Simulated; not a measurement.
## Geometry relaxation of SiF5

SiF5, multiplicity 2, computed with wB97X-V/def2-SVP, UKS.

The geometry comes from this level: PBE0-D4/def2-TZVPD. Figures and captions count atoms from 1; the log counts them from 0 in places.

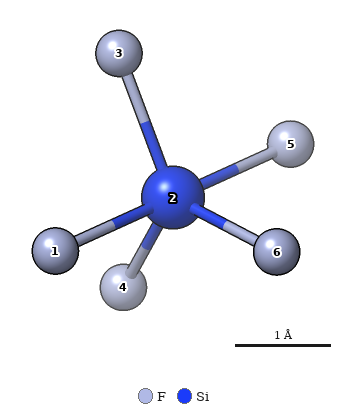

Fig. 1: The structure as given in the input (ball-and-stick view, seen at a tilt; atoms are numbered from 1 in the order of the input).

### Input
```yaml
crystal:
  periodic: [false, false, false]
  atoms:
    - {symbol: F, position_ang: [-0.716900, -1.106000, 1.023500]}
    - {symbol: Si, position_ang: [-0.000000, -0.000000, -0.000000]}
    - {symbol: F, position_ang: [-1.466700, 0.583500, -0.396400]}
    - {symbol: F, position_ang: [0.651500, -1.218400, -0.860200]}
    - {symbol: F, position_ang: [0.716500, 1.105800, -1.024000]}
    - {symbol: F, position_ang: [0.815500, 0.635100, 1.257000]}
basis:
  gaussian: {orbitals: def2-SVP}
magnetization: {spin_polarized: true, initial_magnetization: 1}
hamiltonian: {xc: {name: wB97X-V}}
relax: {}
```

Hardware: 1 thread of Arm Neoverse V2, 24 GiB of memory available, shared host.

Launch command:
```bash
dft run run.yaml --threads 1 --pin off --max-ram 3480MiB --events-out events.jsonl --progress --plain --runs-dir runs
```

### Output
```
The last accepted step is kept in runs//last_step.txt (removed where the run ends without a failure and the disk answers)
Functional definition: wB97X-V
  name "wB97X-V"
  parameter omega = 0.3/bohr
  parameter cx = 0.167
  parameter cx1 = 0.603
  parameter cx2 = 1.194
  parameter css0 = 0.556
  parameter css1 = -0.257
  parameter cos0 = 1.219
  parameter cos1 = -1.850
  parameter b = 6.0
  parameter c = 0.01
  exchange = spin_sum(e_x_unif_sr(omega)*poly(b97_u_x, 1 - cx, cx1, cx2)) + cx*exact_x_sr(omega) + exact_x_lr(omega)
  correlation = spin_sum(e_c_pw_same_spin*poly(b97_u_same, css0, css1))
      + integral(e_c_pw_opposite_spin*poly(b97_u_opposite, cos0, cos1)) + vv10(b, c)
852 factors; integrals over basis functions are off by at most 3.0e-4 eV
237 factors; integrals over basis functions are off by at most 4.0e-7 eV
mean field evaluation 1: about -21441.5925 eV, gradient 3.1e1 eV
mean field evaluation 2: about -21442.2971 eV, gradient 3.0e1 eV
mean field evaluation 4: about -21444.8765 eV, gradient 1.6e0 eV
mean field evaluation 8: about -21444.8917 eV, gradient 3.0e-1 eV
mean field evaluation 16: about -21444.8935 eV, gradient 1.5e-2 eV
mean field evaluation 32: about -21444.6998 eV, gradient 6.5e0 eV
mean field evaluation 64: about -21444.1659 eV, gradient 8.8e0 eV
mean field -21444.89389591 eV, -788.0853148034 hartree, gradient 3.6e-6 eV, S^2 0.754681; 12 other end points of the search recorded, 0 dependent functions left out
the calculation of the forces begins
reference -21444.89389484 eV, -788.0853147644 hartree; 30, 29 occupied and 58, 59 virtual orbitals, 852 factors
relax step   1: F+E_penalty+E_count = -21444.89389591 eV  Δ(F+E_penalty+E_count) = +0.000e0 eV  max|allowed force component| = 1.210e0 eV/Å  Δτ_max = 0.0000 Å  (413 SCF iters, accepted)
these checks for a lower state are left out or cut short: starts, cluster_reference, orbital_swaps, neighbouring_geometries, increment
852 factors; integrals over basis functions are off by at most 3.0e-4 eV
237 factors; integrals over basis functions are off by at most 4.1e-7 eV
mean field evaluation 96: about -21444.8545 eV, gradient 1.5e0 eV
mean field -21444.95398317 eV, -788.0875229696 hartree, gradient 2.6e-7 eV, S^2 0.754826; 1 other end points of the search recorded, 0 dependent functions left out
[... from here on the field's lines of each further geometry are left out, up to the last ...]
relax step   2: F+E_penalty+E_count = -21444.95398317 eV  Δ(F+E_penalty+E_count) = -6.009e-2 eV  max|allowed force component| = 1.539e0 eV/Å  Δτ_max = 0.0286 Å  (164 SCF iters, accepted)
relax step   3: F+E_penalty+E_count = -21445.01900281 eV  Δ(F+E_penalty+E_count) = -6.502e-2 eV  max|allowed force component| = 1.779e0 eV/Å  Δτ_max = 0.0293 Å  (75 SCF iters, accepted)
relax step   4: F+E_penalty+E_count = -21445.08961054 eV  Δ(F+E_penalty+E_count) = -7.061e-2 eV  max|allowed force component| = 1.886e0 eV/Å  Δτ_max = 0.0302 Å  (74 SCF iters, accepted)
relax step   5: F+E_penalty+E_count = -21445.16046923 eV  Δ(F+E_penalty+E_count) = -7.086e-2 eV  max|allowed force component| = 1.843e0 eV/Å  Δτ_max = 0.0302 Å  (77 SCF iters, accepted)
relax step   6: F+E_penalty+E_count = -21445.33150381 eV  Δ(F+E_penalty+E_count) = -1.710e-1 eV  max|allowed force component| = 1.834e0 eV/Å  Δτ_max = 0.1960 Å  (71 SCF iters, accepted)
relax step   7: F+E_penalty+E_count = -21445.37902232 eV  Δ(F+E_penalty+E_count) = -4.752e-2 eV  max|allowed force component| = 8.496e-1 eV/Å  Δτ_max = 0.0703 Å  (68 SCF iters, accepted)
relax step   8: F+E_penalty+E_count = -21445.40783567 eV  Δ(F+E_penalty+E_count) = -2.881e-2 eV  max|allowed force component| = 2.864e-1 eV/Å  Δτ_max = 0.0914 Å  (67 SCF iters, accepted)
relax step   9: F+E_penalty+E_count = -21445.41381062 eV  Δ(F+E_penalty+E_count) = -5.975e-3 eV  max|allowed force component| = 1.829e-1 eV/Å  Δτ_max = 0.0215 Å  (67 SCF iters, accepted)
relax step  10: F+E_penalty+E_count = -21445.42352191 eV  Δ(F+E_penalty+E_count) = -9.711e-3 eV  max|allowed force component| = 7.441e-1 eV/Å  Δτ_max = 0.0707 Å  (68 SCF iters, accepted)
relax step  11: F+E_penalty+E_count = -21445.45217444 eV  Δ(F+E_penalty+E_count) = -2.865e-2 eV  max|allowed force component| = 4.645e0 eV/Å  Δτ_max = 0.1930 Å  (73 SCF iters, accepted)
relax step  12: F+E_penalty+E_count = -21445.63848794 eV  Δ(F+E_penalty+E_count) = -1.863e-1 eV  max|allowed force component| = 2.530e0 eV/Å  Δτ_max = 0.0775 Å  (67 SCF iters, accepted)
relax step  13: F+E_penalty+E_count = -21445.78478040 eV  Δ(F+E_penalty+E_count) = -1.463e-1 eV  max|allowed force component| = 1.151e0 eV/Å  Δτ_max = 0.1356 Å  (67 SCF iters, accepted)
relax step  14: F+E_penalty+E_count = -21445.88654556 eV  Δ(F+E_penalty+E_count) = -1.018e-1 eV  max|allowed force component| = 6.253e-1 eV/Å  Δτ_max = 0.0589 Å  (68 SCF iters, accepted)
relax step  15: F+E_penalty+E_count = -21445.94675062 eV  Δ(F+E_penalty+E_count) = -6.021e-2 eV  max|allowed force component| = 3.896e-1 eV/Å  Δτ_max = 0.1217 Å  (70 SCF iters, accepted)
relax step  16: F+E_penalty+E_count = -21446.01082482 eV  Δ(F+E_penalty+E_count) = -6.407e-2 eV  max|allowed force component| = 8.226e-1 eV/Å  Δτ_max = 0.1010 Å  (61 SCF iters, accepted)
relax step  17: F+E_penalty+E_count = -21446.10282075 eV  Δ(F+E_penalty+E_count) = -9.200e-2 eV  max|allowed force component| = 9.729e-1 eV/Å  Δτ_max = 0.1935 Å  (67 SCF iters, accepted)
relax step  18: F+E_penalty+E_count = -21446.15347815 eV  Δ(F+E_penalty+E_count) = -5.066e-2 eV  max|allowed force component| = 3.532e-1 eV/Å  Δτ_max = 0.2000 Å  (117 SCF iters, accepted)
relax step  19: F+E_penalty+E_count = -21446.16490501 eV  Δ(F+E_penalty+E_count) = -1.143e-2 eV  max|allowed force component| = 1.063e-1 eV/Å  Δτ_max = 0.1219 Å  (126 SCF iters, accepted)
relax step  20: F+E_penalty+E_count = -21446.16609900 eV  Δ(F+E_penalty+E_count) = -1.194e-3 eV  max|allowed force component| = 9.320e-2 eV/Å  Δτ_max = 0.0292 Å  (150 SCF iters, accepted)
relax step  21: F+E_penalty+E_count = -21446.16631186 eV  Δ(F+E_penalty+E_count) = -2.129e-4 eV  max|allowed force component| = 6.630e-2 eV/Å  Δτ_max = 0.0605 Å  (143 SCF iters, accepted)
relax step  22: F+E_penalty+E_count = -21446.16668558 eV  Δ(F+E_penalty+E_count) = -3.737e-4 eV  max|allowed force component| = 1.837e-2 eV/Å  Δτ_max = 0.0373 Å  (150 SCF iters, accepted)
relax step  23: F+E_penalty+E_count = -21446.16668156 eV  Δ(F+E_penalty+E_count) = +4.024e-6 eV  max|allowed force component| = 1.715e-2 eV/Å  Δτ_max = 0.0258 Å  (145 SCF iters, rejected (line search))
the calculation of the forces begins
reference -21446.16680514 eV, -788.1320933550 hartree; 30, 29 occupied and 58, 59 virtual orbitals, 853 factors
relax step  24: F+E_penalty+E_count = -21446.16680622 eV  Δ(F+E_penalty+E_count) = -1.206e-4 eV  max|allowed force component| = 2.951e-3 eV/Å  Δτ_max = 0.0129 Å  (148 SCF iters, accepted)
853 factors; integrals over basis functions are off by at most 4.4e-4 eV
237 factors; integrals over basis functions are off by at most 7.2e-7 eV
mean field evaluation 384: about -21446.1429 eV, gradient 1.1e-1 eV
```

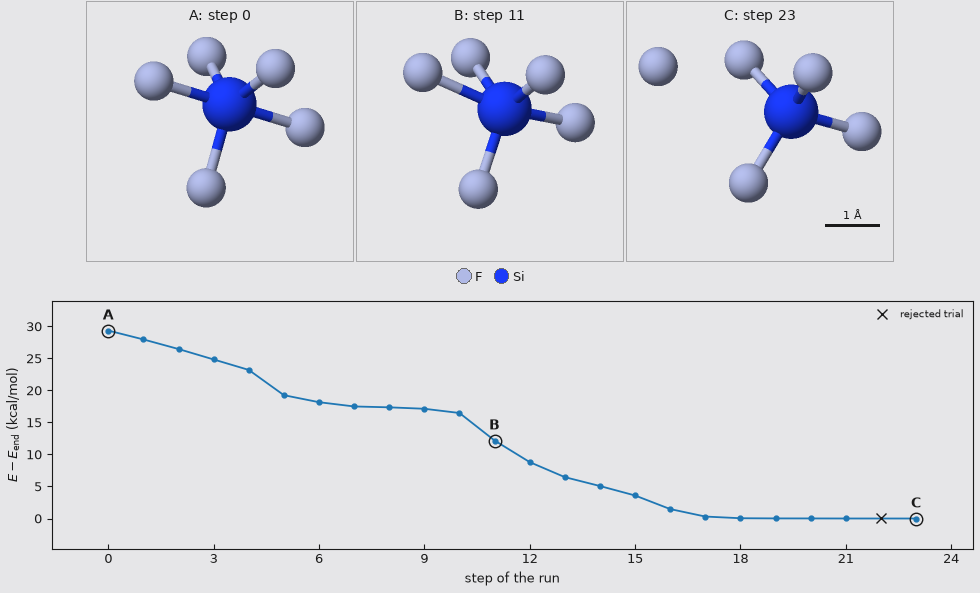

Fig. 2: Frames of the relaxation (ball-and-stick view, seen at a tilt) above the curves, on which the letters mark them (the first geometry is step 0 here and step 1 in the log).

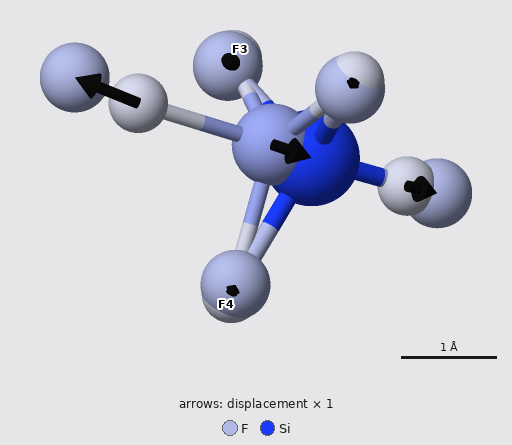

Fig. 3: Start (faint) and end (solid) with the displacements as black arrows, at true length (ball-and-stick view, seen at a tilt). The two geometries are laid on each other by the best rigid fit. The largest move after the best rigid fit is that of F1, 0.75 Å. Largest moves by element: F 0.75 Å, Si 0.47 Å. Distances before and after: F1–Si2 1.669 → 2.878 Å, Si2–F5 1.669 → 1.591 Å, Si2–F3 1.628 → 1.592 Å. Bonds break: F1–Si2 (1.67 → 2.88 Å). Among the angles that change: F3–Si2–F5 90.0° → 108.5°, F3–Si2–F4 120.0° → 110.2°. After 23 geometry steps the energy has fallen by 29.4 kcal/mol. The largest force component goes from 1.2 to 0.003 eV/Å. The line search rejected the trial step at point 22 (counted from 0) and went back. (Atoms are counted from 1 in the order of the input.)

```
mean field -21446.16680622 eV, -788.1320933946 hartree, gradient 4.8e-8 eV, S^2 0.751135; 5 other end points of the search recorded, 0 dependent functions left out
the calculation of the forces begins
reference -21446.16680514 eV, -788.1320933550 hartree; 30, 29 occupied and 58, 59 virtual orbitals, 853 factors
Total energy: -21446.16680514 eV, -788.1320933550 hartree
Atom 0 at    -1.217253    -1.526710     1.409624 Å, force     0.000959     0.002268     0.000741 eV/Å
Atom 1 at     0.240128     0.296921    -0.274352 Å, force     0.001913    -0.002951    -0.001878 eV/Å
Atom 2 at    -1.343280     0.455381    -0.305924 Å, force    -0.001650    -0.000816    -0.000436 eV/Å
Atom 3 at     0.656611    -1.158261    -0.757145 Å, force    -0.000527     0.001587    -0.001568 eV/Å
Atom 4 at     0.874856     1.367884    -1.264587 Å, force     0.000063     0.000245     0.000805 eV/Å
Atom 5 at     0.788837     0.564785     1.192284 Å, force    -0.000758    -0.000333     0.002335 eV/Å
Dipole moment:    -0.029063    -0.046592     0.042609 e Å
```

### Trajectory as extended XYZ (Å, eV, eV/Å), 17 of the 24 frames kept, from step=1 to step=24
```
6
Properties=species:S:1:pos:R:3:forces:R:3 step=1 energy=-21444.89390
F    -0.7169   -1.1060    1.0235   -0.7682  -0.1144   0.1454
Si    0.0000    0.0000    0.0000    1.2099  -0.4625   0.3473
F    -1.4667    0.5835   -0.3964   -0.0784   0.0308  -0.0218
F     0.6515   -1.2184   -0.8602    0.0066   0.1774   0.1969
F     0.7165    1.1058   -1.0240   -0.3433   0.5420  -0.4617
F     0.8155    0.6351    1.2570   -0.0266  -0.1733  -0.2060
6
Properties=species:S:1:pos:R:3:forces:R:3 step=2 energy=-21444.95398
F    -0.7449   -1.1009    1.0206   -0.7131   0.0353   0.0039
Si    0.0110   -0.0042    0.0032    1.5391  -0.5844   0.4459
F    -1.4574    0.5800   -0.3938   -0.2146   0.0862  -0.0573
F     0.6668   -1.2199   -0.8510   -0.0505   0.2235   0.2065
F     0.6944    1.1201   -1.0353   -0.4682   0.4135  -0.3459
F     0.8300    0.6250    1.2562   -0.0927  -0.1741  -0.2530
6
Properties=species:S:1:pos:R:3:forces:R:3 step=4 energy=-21445.08961
F    -0.7999   -1.0828    1.0075   -0.6197   0.2426  -0.1660
Si    0.0398   -0.0152    0.0114    1.8865  -0.7514   0.5083
F    -1.4379    0.5728   -0.3878   -0.4272   0.1726  -0.1125
F     0.6969   -1.2244   -0.8349   -0.0922   0.2271   0.1809
F     0.6425    1.1429   -1.0528   -0.6168   0.2472  -0.1702
F     0.8585    0.6069    1.2566   -0.1305  -0.1380  -0.2405
6
Properties=species:S:1:pos:R:3:forces:R:3 step=5 energy=-21445.16047
F    -0.8259   -1.0703    0.9986   -0.5377   0.2950  -0.2120
Si    0.0559   -0.0218    0.0156    1.8426  -0.7438   0.4854
F    -1.4287    0.5692   -0.3853   -0.4949   0.1985  -0.1318
F     0.7118   -1.2278   -0.8282   -0.0804   0.2025   0.1626
F     0.6142    1.1520   -1.0585   -0.6190   0.1694  -0.0956
F     0.8726    0.5987    1.2577   -0.1105  -0.1216  -0.2087
6
Properties=species:S:1:pos:R:3:forces:R:3 step=7 energy=-21445.37902
F    -0.9057   -0.9746    0.9259   -0.2937  -0.0236   0.0195
Si    0.1462   -0.0583    0.0391    0.8496  -0.4043   0.1420
F    -1.4746    0.5865   -0.3983    0.1128  -0.0518   0.0310
F     0.8018   -1.2726   -0.8135   -0.2590   0.6655   0.5397
F     0.4715    1.1500   -1.0408   -0.1584   0.1769  -0.1666
F     0.9607    0.5691    1.2874   -0.2514  -0.3626  -0.5656
6
Properties=species:S:1:pos:R:3:forces:R:3 step=8 energy=-21445.40784
F    -0.9422   -0.9457    0.8790   -0.2022  -0.1201   0.2302
Si    0.1700   -0.0619    0.0507   -0.1154  -0.0997  -0.1949
F    -1.5141    0.6106   -0.3996   -0.0348   0.0224   0.0317
F     0.8616   -1.2514   -0.7477    0.1628  -0.2338  -0.1429
F     0.4070    1.1367   -1.0486    0.0872   0.2864  -0.1484
F     1.0177    0.5116    1.2661    0.1024   0.1449   0.2243
6
Properties=species:S:1:pos:R:3:forces:R:3 step=10 energy=-21445.42352
F    -0.9304   -0.9600    0.9295   -0.4380   0.1085  -0.1798
Si    0.1432   -0.0497    0.0192    0.7048   0.7441  -0.3127
F    -1.4878    0.5615   -0.3843   -0.0487  -0.4531   0.3557
F     0.8199   -1.2539   -0.7787   -0.1001  -0.1462   0.0477
F     0.4841    1.1680   -1.0420   -0.0791  -0.1164  -0.0365
F     0.9710    0.5340    1.2562   -0.0388  -0.1369   0.1256
6
Properties=species:S:1:pos:R:3:forces:R:3 step=11 energy=-21445.45217
F    -0.9086   -0.9468    0.9832   -1.2175  -0.9380   0.6690
Si    0.0935    0.0124   -0.0599    4.6454   2.2941  -1.0273
F    -1.4535    0.4001   -0.3090   -2.3605   0.1774  -0.1666
F     0.7185   -1.2368   -0.8184   -0.2480  -0.5260   0.0837
F     0.6715    1.2105   -1.0238   -0.6871  -0.5838  -0.0579
F     0.8785    0.5606    1.2278   -0.1322  -0.4237   0.4990
6
Properties=species:S:1:pos:R:3:forces:R:3 step=13 energy=-21445.78478
F    -1.0052   -0.9733    0.9290    0.1326  -1.0214   1.0534
Si    0.1742    0.1213   -0.0921    0.5130  -0.6687   0.1947
F    -1.4928    0.3371   -0.2287   -0.0900   1.1511  -0.8695
F     0.7237   -1.2238   -0.7565   -0.0546  -0.0017   0.0098
F     0.6866    1.2170   -1.1228   -0.1938   0.4886  -0.1759
F     0.9134    0.5217    1.2710   -0.3071   0.0521  -0.2124
6
Properties=species:S:1:pos:R:3:forces:R:3 step=14 energy=-21445.88655
F    -0.9960   -1.0162    0.9682   -0.1342  -0.2034   0.2671
Si    0.1783    0.1110   -0.0888    0.2285   0.0469  -0.6253
F    -1.4708    0.3814   -0.2587    0.2082   0.0926   0.0333
F     0.7217   -1.2318   -0.7618   -0.0668   0.0286   0.1141
F     0.6703    1.2297   -1.1301   -0.1068   0.0120   0.1807
F     0.8963    0.5261    1.2710   -0.1288   0.0234   0.0301
6
Properties=species:S:1:pos:R:3:forces:R:3 step=15 energy=-21445.94675
F    -0.9991   -1.1082    1.0478   -0.3110  -0.2474   0.3070
Si    0.1787    0.1734   -0.1353    0.3447  -0.3896  -0.3513
F    -1.4440    0.3604   -0.2547    0.2195   0.1785   0.0663
F     0.6672   -1.2107   -0.7655    0.0051   0.0778   0.1153
F     0.7508    1.2502   -1.1588   -0.1059   0.3196  -0.0196
F     0.8464    0.5349    1.2664   -0.1524   0.0611  -0.1177
6
Properties=species:S:1:pos:R:3:forces:R:3 step=17 energy=-21446.10282
F    -1.1423   -1.2896    1.2301   -0.1218  -0.1898   0.1624
Si    0.2334    0.2250   -0.2184    0.6887   0.2123  -0.4115
F    -1.3398    0.3653   -0.2434   -0.9729   0.1062  -0.0297
F     0.6593   -1.1977   -0.7823    0.1330   0.0426   0.1437
F     0.7946    1.3386   -1.2099    0.0848  -0.0489  -0.0256
F     0.7947    0.5584    1.2238    0.1883  -0.1224   0.1607
6
Properties=species:S:1:pos:R:3:forces:R:3 step=18 energy=-21446.15348
F    -1.2886   -1.4053    1.3024   -0.0058  -0.0539   0.0521
Si    0.2710    0.2665   -0.2526   -0.3532   0.0445  -0.0010
F    -1.3294    0.3604   -0.2165    0.1996   0.0454  -0.0839
F     0.6992   -1.1742   -0.7718    0.0674   0.1505   0.0880
F     0.8089    1.3750   -1.2597    0.0154  -0.0836   0.0170
F     0.8388    0.5776    1.1981    0.0766  -0.1030  -0.0723
6
Properties=species:S:1:pos:R:3:forces:R:3 step=20 energy=-21446.16610
F    -1.2181   -1.4965    1.3961   -0.0049  -0.0087   0.0076
Si    0.2389    0.2899   -0.2688    0.0106   0.0917  -0.0932
F    -1.3480    0.4405   -0.3006    0.0923  -0.0080   0.0186
F     0.6668   -1.1582   -0.7617   -0.0154  -0.0164   0.0015
F     0.8643    1.3695   -1.2607   -0.0516  -0.0669   0.0833
F     0.7960    0.5548    1.1956   -0.0310   0.0082  -0.0177
6
Properties=species:S:1:pos:R:3:forces:R:3 step=21 energy=-21446.16631
F    -1.2073   -1.5394    1.4373    0.0035   0.0088  -0.0095
Si    0.2371    0.3000   -0.2798   -0.0313   0.0663  -0.0384
F    -1.3460    0.4683   -0.3261    0.0662  -0.0182   0.0142
F     0.6525   -1.1547   -0.7620   -0.0062  -0.0386  -0.0242
F     0.8863    1.3724   -1.2618   -0.0241  -0.0410   0.0468
F     0.7774    0.5535    1.1923   -0.0082   0.0226   0.0111
6
Properties=species:S:1:pos:R:3:forces:R:3 step=23 energy=-21446.16668 accepted=F
F    -1.2371   -1.5245    1.4093    0.0066   0.0048  -0.0022
Si    0.2448    0.2969   -0.2747   -0.0171  -0.0111   0.0057
F    -1.3402    0.4452   -0.2975    0.0103   0.0025  -0.0038
F     0.6662   -1.1561   -0.7597   -0.0003   0.0017  -0.0008
F     0.8680    1.3720   -1.2675    0.0010   0.0026  -0.0010
F     0.7982    0.5666    1.1898   -0.0004  -0.0005   0.0021
6
Properties=species:S:1:pos:R:3:forces:R:3 step=24 energy=-21446.16681
F    -1.2173   -1.5267    1.4096    0.0010   0.0023   0.0007
Si    0.2401    0.2969   -0.2744    0.0019  -0.0030  -0.0019
F    -1.3433    0.4554   -0.3059   -0.0016  -0.0008  -0.0004
F     0.6566   -1.1583   -0.7571   -0.0005   0.0016  -0.0016
F     0.8749    1.3679   -1.2646    0.0001   0.0002   0.0008
F     0.7888    0.5648    1.1923   -0.0008  -0.0003   0.0023
```

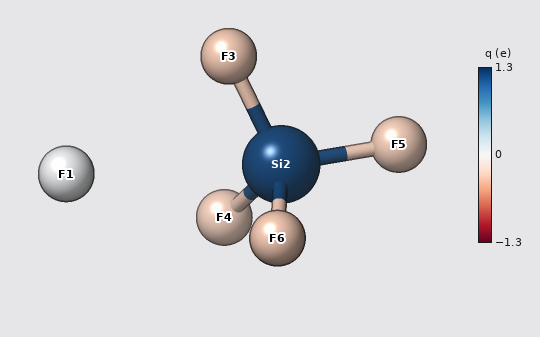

Fig. 4: Mulliken charges, as the colour of each atom (ball-and-stick view, seen at a tilt; atoms are numbered from 1 in the order of the input). By element: F −0.32 to +0.02 and Si +1.22 e.

### Results in brief

```tsv
quantity	value
outcome	converged
total energy	−788.132093 hartree
basis functions	88
largest force	0.004 eV/Å
⟨S²⟩	0.751
SCF solution under orbital rotations	stable
dipole moment	0.33 D
wall time	15 min
peak memory	0.42 GiB
```
